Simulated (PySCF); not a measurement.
# C3H8SSi: core binding energies at several levels of theory

How much do the core binding energies of C3H8SSi (`S[SiH]1CCC1`) depend on the level of theory, and what does each level cost?

Computed with PySCF 2.14.0, with density-fitted response routines of our own, on a single molecule in the gas phase. Atoms are numbered from 0 throughout.

## Step 1: The molecule as given

13 atoms, charge 0, multiplicity 1; geometry from: GFN2-xTB. The atoms were then displaced at random by about 0.01 Å, so the start is not that level's minimum.

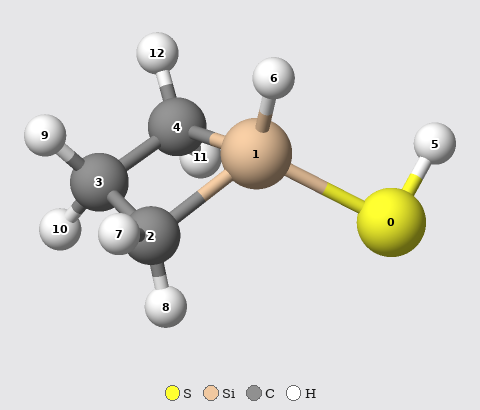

As it starts; sulfur yellow, silicon light orange, carbon grey, hydrogen white, atoms numbered.

## Step 2: Optimising the geometry at PBE0-D3(BJ)/def2-SVP

The job: settings as JSON, then the geometry in Å.

```
{"job": {"xc": "PBE0", "basis": "def2-SVP", "d3": "d3bj", "grid": 1, "shake": 0.01, "kind": "geom"}, "charge": 0, "multiplicity": 1}
S      2.574390    -1.241100    -0.410460
Si     0.873150    -0.267460     0.551640
C     -0.846560    -1.022730     0.173530
C     -1.325390     0.365440    -0.244470
C     -0.034700     1.130720    -0.383050
H      3.432670    -0.282030    -0.085270
H      1.257520    -0.030290     1.948070
H     -1.358710    -1.466970     0.999090
H     -0.828240    -1.723420    -0.624410
H     -1.977220     0.790140     0.557930
H     -1.954220     0.340590    -1.149260
H      0.273270     1.251360    -1.406470
H     -0.080160     2.138890     0.062810
```

Started as:

```bash
$ OMP_NUM_THREADS=1 python probes_run.py task.json out
```

The driver reads the jobs from task.json and runs them one after another.

What it wrote:

```text
step   0  E = -806.13072016  max force = 0.027369
step   1  E = -806.13692965  max force = 0.005461
step   2  E = -806.13727032  max force = 0.001667
step   3  E = -806.13737968  max force = 0.001179
step   4  E = -806.13747950  max force = 0.002119
step   5  E = -806.13768737  max force = 0.003487
step   6  E = -806.13788476  max force = 0.003444
step   7  E = -806.13801591  max force = 0.001879
step   8  E = -806.13806254  max force = 0.000297
step   9  E = -806.13806906  max force = 0.000242
optimisation converged
```

Run time: 51 s. Hardware: 1 thread of Arm Neoverse V1, shared host; peak memory 0.52 GiB.

The steps of the relaxation:

```csv
step,energy from step 0 (eV),largest force component (eV/Å)
0,0.0000,1.4074
1,-0.1690,0.2808
2,-0.1782,0.0857
3,-0.1812,0.0606
4,-0.1839,0.1090
5,-0.1896,0.1793
6,-0.1950,0.1771
7,-0.1985,0.0966
8,-0.1998,0.0153
9,-0.2000,0.0124
```

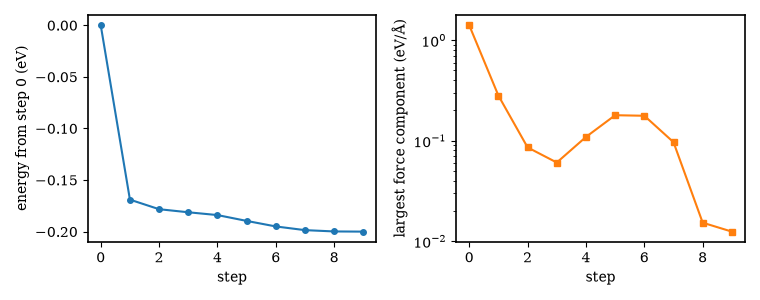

Energy and largest force along the relaxation.

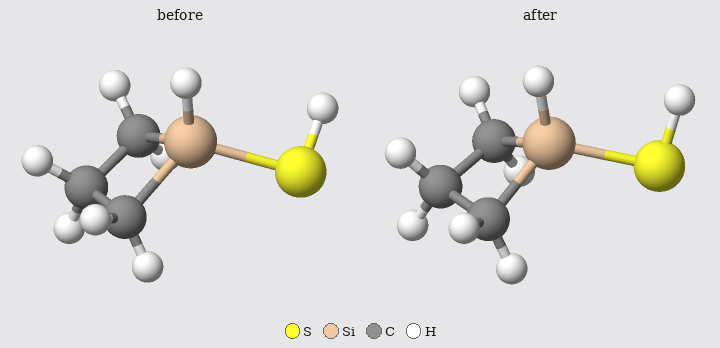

The geometry before (left) and after (right).

Close pairs (by a distance rule), those that changed most:

| bond | before (Å) | after (Å) | change (Å) |
| --- | --- | --- | --- |
| C3–C4 | 1.507 | 1.554 | +0.047 |
| C2–H8 | 1.062 | 1.103 | +0.040 |
| S0–Si1 | 2.184 | 2.152 | -0.032 |
| C2–H7 | 1.068 | 1.099 | +0.031 |
| Si1–C2 | 1.916 | 1.887 | -0.029 |
| Si1–H6 | 1.468 | 1.496 | +0.028 |
| C2–C3 | 1.527 | 1.554 | +0.027 |
| C4–H11 | 1.076 | 1.102 | +0.027 |

The next job starts from the end point, and lists it.

```
                         at the end point                value
  point group (found at 0.08 Å tolerance)                   C1
rotational constants (GHz, main isotopes)  7.316, 1.804, 1.641
                        dipole moment (D)                 1.16
```

## Step 3: Core holes by ΔSCF: SCAN, X2C

The job: settings as JSON, then the geometry in Å.

```
{"job": {"kind": "xps"}, "charge": 0, "multiplicity": 1}
S      2.664363    -0.984435    -0.450237
Si     0.904237    -0.091141     0.406720
C     -0.734072    -0.984702     0.126667
C     -1.348484     0.419877    -0.127091
C     -0.084002     1.239080    -0.507258
H      3.524439    -0.370151     0.390316
H      1.206537     0.254943     1.830184
H     -1.196628    -1.596039     0.913978
H     -0.700702    -1.580511    -0.800428
H     -1.786089     0.812610     0.804945
H     -2.146709     0.436532    -0.887316
H      0.113040     1.194526    -1.590677
H     -0.063629     2.291784    -0.192348
```

Level: delta-SCF UKS SCAN, pcX-2 on the ionised atom, pcseg-1 elsewhere, spin-free X2C.

What it wrote:

```text
ground state, core basis on atom 0 (S), 160 functions
  cycle   1  E = -808.38612653  |g| = 5.29e-01
  cycle   2  E = -808.29279782  |g| = 7.61e-01
  cycle   3  E = -808.46179895  |g| = 8.07e-02
  cycle   4  E = -808.46350127  |g| = 3.78e-02
  cycle   5  E = -808.46382577  |g| = 8.26e-03
  cycle   6  E = -808.46384192  |g| = 3.16e-03
  cycle   7  E = -808.46384511  |g| = 4.97e-04
  E(ground) = -808.50148794 Eh
hole in S 1s of atom 0
  cycle   1  E = -716.22932117  |g| = 5.08e+00
  cycle   2  E = -714.57390282  |g| = 2.60e+00
  cycle   3  E = -702.31853177  |g| = 3.44e+00
  cycle   4  E = -717.39040880  |g| = 3.26e-01
  cycle   5  E = -717.42148945  |g| = 2.32e-01
  cycle   6  E = -717.44637436  |g| = 5.52e-02
  cycle   7  E = -717.44782349  |g| = 1.70e-02
  cycle   8  E = -717.44796572  |g| = 6.62e-03
  cycle   9  E = -717.44798900  |g| = 1.61e-03
  cycle  10  E = -717.44798940  |g| = 6.73e-04
  cycle  11  E = -717.44798971  |g| = 1.73e-04
  E(ion) = -717.47653357 Eh   <S^2> = 0.7513   hole on atom = 1.000   binding energy = 2476.915 eV
hole in S 2p of atom 0
  cycle   1  E = -801.78839871  |g| = 1.52e+00
  cycle   2  E = -799.90443254  |g| = 1.82e+00
  cycle   3  E = -801.78956233  |g| = 7.84e-01
  cycle   4  E = -802.21231408  |g| = 1.75e-01
  cycle   5  E = -802.22706424  |g| = 9.61e-02
  cycle   6  E = -802.23198469  |g| = 2.29e-02
  cycle   7  E = -802.23226783  |g| = 8.54e-03
  cycle   8  E = -802.23230225  |g| = 2.72e-03
  cycle   9  E = -802.23230694  |g| = 7.64e-04
  cycle  10  E = -802.23230733  |g| = 4.74e-04
  E(ion) = -802.27672961 Eh   <S^2> = 0.7530   hole on atom = 1.001   binding energy = 169.384 eV
  2p3/2 = 169.119 eV   2p1/2 = 170.362 eV
ground state, core basis on atom 1 (Si), 160 functions
  cycle   1  E = -808.41454028  |g| = 2.88e-01
  cycle   2  E = -808.41449074  |g| = 4.38e-02
  cycle   3  E = -808.41433329  |g| = 4.24e-02
  cycle   4  E = -808.41484649  |g| = 7.62e-03
  cycle   5  E = -808.41485945  |g| = 1.34e-03
  cycle   6  E = -808.41486103  |g| = 2.02e-04
  E(ground) = -808.42568085 Eh
hole in Si 1s of atom 1
  cycle   1  E = -739.47542004  |g| = 4.35e+00
  cycle   2  E = -739.15215106  |g| = 2.34e+00
  cycle   3  E = -739.75421630  |g| = 1.07e+00
  cycle   4  E = -740.46293051  |g| = 3.58e-01
  cycle   5  E = -740.53982352  |g| = 1.03e-01
  cycle   6  E = -740.54427610  |g| = 6.57e-02
  cycle   7  E = -740.54705413  |g| = 1.42e-02
  cycle   8  E = -740.54716350  |g| = 4.67e-03
  cycle   9  E = -740.54717419  |g| = 1.35e-03
  cycle  10  E = -740.54717480  |g| = 4.32e-04
  E(ion) = -740.56634146 Eh   <S^2> = 0.7526   hole on atom = 1.000   binding energy = 1846.547 eV
hole in Si 2p of atom 1
  cycle   1  E = -804.13558278  |g| = 1.25e+00
  cycle   2  E = -803.68093987  |g| = 1.36e+00
  cycle   3  E = -804.35626871  |g| = 4.10e-01
  cycle   4  E = -804.46331338  |g| = 1.17e-01
  cycle   5  E = -804.47046424  |g| = 5.72e-02
  cycle   6  E = -804.47261253  |g| = 1.46e-02
  cycle   7  E = -804.47271889  |g| = 4.93e-03
  cycle   8  E = -804.47273394  |g| = 1.29e-03
  cycle   9  E = -804.47273488  |g| = 4.94e-04
  E(ion) = -804.49488400 Eh   <S^2> = 0.7520   hole on atom = 1.003   binding energy = 106.962 eV
  2p3/2 = 106.716 eV   2p1/2 = 107.341 eV
ground state, core basis on atom 2 (C), 149 functions
  cycle   1  E = -808.31851821  |g| = 6.17e-02
  cycle   2  E = -808.31842953  |g| = 3.18e-02
  cycle   3  E = -808.31857606  |g| = 2.25e-02
  cycle   4  E = -808.31871798  |g| = 2.95e-03
  cycle   5  E = -808.31872008  |g| = 6.43e-04
  cycle   6  E = -808.31872166  |g| = 1.17e-04
  E(ground) = -808.37072803 Eh
hole in C 1s of atom 2
  cycle   1  E = -797.08091226  |g| = 1.51e+00
  cycle   2  E = -796.26580866  |g| = 1.90e+00
  cycle   3  E = -797.60568620  |g| = 3.49e-01
  cycle   4  E = -797.64824785  |g| = 1.48e-01
  cycle   5  E = -797.66068132  |g| = 5.51e-02
  cycle   6  E = -797.66246913  |g| = 1.26e-02
  cycle   7  E = -797.66254616  |g| = 7.73e-03
  cycle   8  E = -797.66257946  |g| = 1.83e-03
  cycle   9  E = -797.66258519  |g| = 8.20e-04
  cycle  10  E = -797.66258587  |g| = 2.58e-04
  E(ion) = -797.71406848 Eh   <S^2> = 0.7698   hole on atom = 1.000   binding energy = 289.982 eV
ground state, core basis on atom 3 (C), 149 functions
  cycle   1  E = -808.31928782  |g| = 5.82e-02
  cycle   2  E = -808.31922478  |g| = 2.35e-02
  cycle   3  E = -808.31923241  |g| = 2.28e-02
  cycle   4  E = -808.31936725  |g| = 1.44e-03
  cycle   5  E = -808.31937059  |g| = 4.98e-04
  E(ground) = -808.37075816 Eh
hole in C 1s of atom 3
  cycle   1  E = -797.06201769  |g| = 1.51e+00
  cycle   2  E = -795.83802440  |g| = 2.12e+00
  cycle   3  E = -797.54611215  |g| = 4.06e-01
  cycle   4  E = -797.59377031  |g| = 2.53e-01
  cycle   5  E = -797.63283567  |g| = 7.60e-02
  cycle   6  E = -797.63584377  |g| = 1.37e-02
  cycle   7  E = -797.63595515  |g| = 6.86e-03
  cycle   8  E = -797.63598945  |g| = 2.17e-03
  cycle   9  E = -797.63599582  |g| = 1.15e-03
  cycle  10  E = -797.63599576  |g| = 5.46e-04
  cycle  11  E = -797.63599458  |g| = 1.91e-04
  E(ion) = -797.68677721 Eh   <S^2> = 0.7714   hole on atom = 1.000   binding energy = 290.726 eV
```

It took 37 s on 1 thread of Arm Neoverse V1, shared host; peak memory 0.56 GiB.

Binding energies by hole, beside the orbital energy of the ground state; the difference holds orbital relaxation and, for a density functional, its self-interaction error:

| hole | stands for | environment | ΔSCF (eV; 2p as the shell's mean) | −ε (eV) | ⟨S²⟩ |
| --- | --- | --- | --- | --- | --- |
| S1s on S0 | S0 | sulfur bonded to Si, H | 2476.92 | 2414.8 | 0.751 |
| S2p on S0 | S0 | sulfur bonded to Si, H | 169.53 | 158.0 | 0.753 |
| Si1s on Si1 | Si1 | silicon bonded to 2 C, S, H, in a 4-membered ring | 1846.55 | 1793.7 | 0.753 |
| Si2p on Si1 | Si1 | silicon bonded to 2 C, S, H, in a 4-membered ring | 106.92 | 96.5 | 0.752 |
| C1s on C2 | C2, C4 | sp3 CH2 bonded to Si | 289.98 | 273.4 | 0.770 |
| C1s on C3 | C3 | sp3 CH2 in a ring | 290.73 | 274.0 | 0.771 |

Each hole run stands for the others of its class of like atoms.

With the spin-orbit splitting: S0 2p3/2 169.12, 2p1/2 170.36 eV; Si1 2p3/2 106.72, 2p1/2 107.34 eV. The table gives each 2p level as the mean over the whole 2p shell (two parts 2p3/2, one part 2p1/2), which differs a little from the single hole in the log.

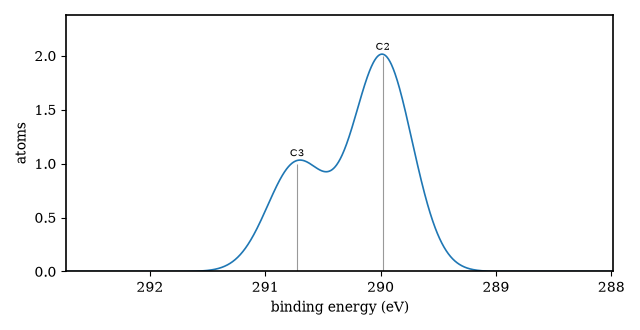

The C1s photoelectron lines, weighted by the number of atoms. Lines are broadened to a width of 0.60 eV (Gaussian).

## Step 4: Core-electron binding energies: B3LYP, X2C

Same as in step 3 but for these lines:

```diff
@@ -1,2 +1,2 @@
-{"job": {"kind": "xps"}, "charge": 0, "multiplicity": 1}
+{"job": {"kind": "xps", "xc": "B3LYP"}, "charge": 0, "multiplicity": 1}
 S      2.664363    -0.984435    -0.450237
```

Method: delta-SCF UKS B3LYP, pcX-2 on the ionised atom, pcseg-1 elsewhere, spin-free X2C.

What it wrote:

```text
ground state, core basis on atom 0 (S), 160 functions
  cycle   1  E = -808.48746698  |g| = 4.45e-01
  cycle   2  E = -808.45169860  |g| = 5.78e-01
  cycle   3  E = -808.54287617  |g| = 5.07e-02
  cycle   4  E = -808.54345272  |g| = 2.68e-02
  cycle   5  E = -808.54361765  |g| = 3.92e-03
  cycle   6  E = -808.54362167  |g| = 1.37e-03
  cycle   7  E = -808.54362098  |g| = 1.69e-04
  E(ground) = -808.54348421 Eh
hole in S 1s of atom 0
  cycle   1  E = -716.39118041  |g| = 5.14e+00
  cycle   2  E = -715.76820706  |g| = 2.47e+00
  cycle   3  E = -715.75622070  |g| = 1.70e+00
  cycle   4  E = -717.56183547  |g| = 2.45e-01
  cycle   5  E = -717.58343221  |g| = 1.47e-01
  cycle   6  E = -717.59594041  |g| = 2.80e-02
  cycle   7  E = -717.59633379  |g| = 7.53e-03
  cycle   8  E = -717.59636143  |g| = 2.60e-03
  cycle   9  E = -717.59636461  |g| = 7.97e-04
  cycle  10  E = -717.59636526  |g| = 2.82e-04
  E(ion) = -717.59611068 Eh   <S^2> = 0.7515   hole on atom = 1.000   binding energy = 2474.804 eV
hole in S 2p of atom 0
  cycle   1  E = -801.89649887  |g| = 1.52e+00
  cycle   2  E = -801.86044062  |g| = 1.21e+00
  cycle   3  E = -802.28915750  |g| = 2.52e-01
  cycle   4  E = -802.31839969  |g| = 1.32e-01
  cycle   5  E = -802.32752990  |g| = 3.07e-02
  cycle   6  E = -802.32802122  |g| = 5.13e-03
  cycle   7  E = -802.32803645  |g| = 7.10e-04
  cycle   8  E = -802.32803665  |g| = 2.97e-04
  E(ion) = -802.32776156 Eh   <S^2> = 0.7519   hole on atom = 1.001   binding energy = 169.138 eV
  2p3/2 = 168.832 eV   2p1/2 = 170.060 eV
ground state, core basis on atom 1 (Si), 160 functions
  cycle   1  E = -808.47889832  |g| = 1.65e-01
  cycle   2  E = -808.47897084  |g| = 3.82e-02
  cycle   3  E = -808.47901243  |g| = 2.50e-02
  cycle   4  E = -808.47914200  |g| = 5.62e-03
  cycle   5  E = -808.47915037  |g| = 8.80e-04
  cycle   6  E = -808.47914993  |g| = 9.04e-05
  E(ground) = -808.47903898 Eh
hole in Si 1s of atom 1
  cycle   1  E = -739.57863060  |g| = 4.39e+00
  cycle   2  E = -739.55803965  |g| = 2.20e+00
  cycle   3  E = -740.17411541  |g| = 8.79e-01
  cycle   4  E = -740.60861772  |g| = 3.05e-01
  cycle   5  E = -740.66718174  |g| = 5.95e-02
  cycle   6  E = -740.66886147  |g| = 3.30e-02
  cycle   7  E = -740.66953299  |g| = 6.92e-03
  cycle   8  E = -740.66955807  |g| = 1.31e-03
  cycle   9  E = -740.66955953  |g| = 3.96e-04
  E(ion) = -740.66941437 Eh   <S^2> = 0.7520   hole on atom = 1.000   binding energy = 1845.194 eV
hole in Si 2p of atom 1
  cycle   1  E = -804.20804695  |g| = 1.24e+00
  cycle   2  E = -803.96790011  |g| = 1.22e+00
  cycle   3  E = -804.48847739  |g| = 2.99e-01
  cycle   4  E = -804.54494921  |g| = 7.86e-02
  cycle   5  E = -804.54856362  |g| = 2.99e-02
  cycle   6  E = -804.54913838  |g| = 6.33e-03
  cycle   7  E = -804.54915968  |g| = 1.52e-03
  cycle   8  E = -804.54916049  |g| = 4.70e-04
  E(ion) = -804.54904603 Eh   <S^2> = 0.7526   hole on atom = 1.002   binding energy = 106.941 eV
  2p3/2 = 106.690 eV   2p1/2 = 107.311 eV
ground state, core basis on atom 2 (C), 149 functions
  cycle   1  E = -808.40998186  |g| = 4.43e-02
  cycle   2  E = -808.40994029  |g| = 2.28e-02
  cycle   3  E = -808.41001110  |g| = 1.62e-02
  cycle   4  E = -808.41008380  |g| = 1.90e-03
  cycle   5  E = -808.41008448  |g| = 2.69e-04
  E(ground) = -808.41011842 Eh
hole in C 1s of atom 2
  cycle   1  E = -797.17791011  |g| = 1.52e+00
  cycle   2  E = -796.54713161  |g| = 1.82e+00
  cycle   3  E = -797.71847572  |g| = 2.73e-01
  cycle   4  E = -797.74796173  |g| = 7.78e-02
  cycle   5  E = -797.75117288  |g| = 2.61e-02
  cycle   6  E = -797.75159097  |g| = 3.22e-03
  cycle   7  E = -797.75159866  |g| = 1.39e-03
  cycle   8  E = -797.75160084  |g| = 7.82e-04
  cycle   9  E = -797.75160121  |g| = 2.96e-04
  E(ion) = -797.75160060 Eh   <S^2> = 0.7606   hole on atom = 1.000   binding energy = 290.033 eV
ground state, core basis on atom 3 (C), 149 functions
  cycle   1  E = -808.41029758  |g| = 4.30e-02
  cycle   2  E = -808.41026696  |g| = 1.91e-02
  cycle   3  E = -808.41029594  |g| = 1.53e-02
  cycle   4  E = -808.41035158  |g| = 1.04e-03
  cycle   5  E = -808.41035300  |g| = 2.71e-04
  E(ground) = -808.41006063 Eh
hole in C 1s of atom 3
  cycle   1  E = -797.15745026  |g| = 1.52e+00
  cycle   2  E = -796.40651069  |g| = 1.90e+00
  cycle   3  E = -797.68494571  |g| = 2.93e-01
  cycle   4  E = -797.71909340  |g| = 8.54e-02
  cycle   5  E = -797.72287527  |g| = 3.42e-02
  cycle   6  E = -797.72360310  |g| = 4.81e-03
  cycle   7  E = -797.72361800  |g| = 2.06e-03
  cycle   8  E = -797.72362242  |g| = 9.26e-04
  cycle   9  E = -797.72362269  |g| = 2.85e-04
  E(ion) = -797.72334162 Eh   <S^2> = 0.7611   hole on atom = 1.000   binding energy = 290.800 eV
```

Wall time 43 s (1 thread of Arm Neoverse V1, shared host); peak memory 0.63 GiB.

Binding energies by hole, beside the orbital energy of the ground state; the difference holds orbital relaxation and, for a density functional, its self-interaction error:

```csv
hole,stands for,environment,ΔSCF (eV; 2p as the shell's mean),−ε (eV),⟨S²⟩
S1s on S0,S0,"sulfur bonded to Si, H",2474.80,2425.0,0.751
S2p on S0,S0,"sulfur bonded to Si, H",169.24,160.2,0.752
Si1s on Si1,Si1,"silicon bonded to 2 C, S, H, in a 4-membered ring",1845.19,1803.2,0.752
Si2p on Si1,Si1,"silicon bonded to 2 C, S, H, in a 4-membered ring",106.90,99.1,0.753
C1s on C2,"C2, C4",sp3 CH2 bonded to Si,290.03,276.7,0.761
C1s on C3,C3,sp3 CH2 in a ring,290.80,277.3,0.761
```

Each hole run stands for the others of its class of like atoms.

With the spin-orbit splitting: S0 2p3/2 168.83, 2p1/2 170.06 eV; Si1 2p3/2 106.69, 2p1/2 107.31 eV. The table gives each 2p level as the mean over the whole 2p shell (two parts 2p3/2, one part 2p1/2), which differs a little from the single hole in the log.

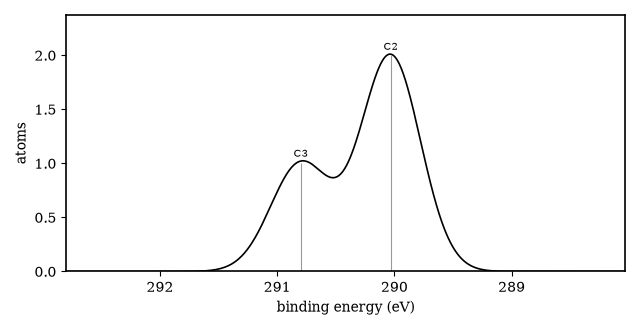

The C1s photoelectron lines, weighted by the number of atoms. Lines are broadened to a width of 0.60 eV (Gaussian).

(Part 1 of 4 ends here.)
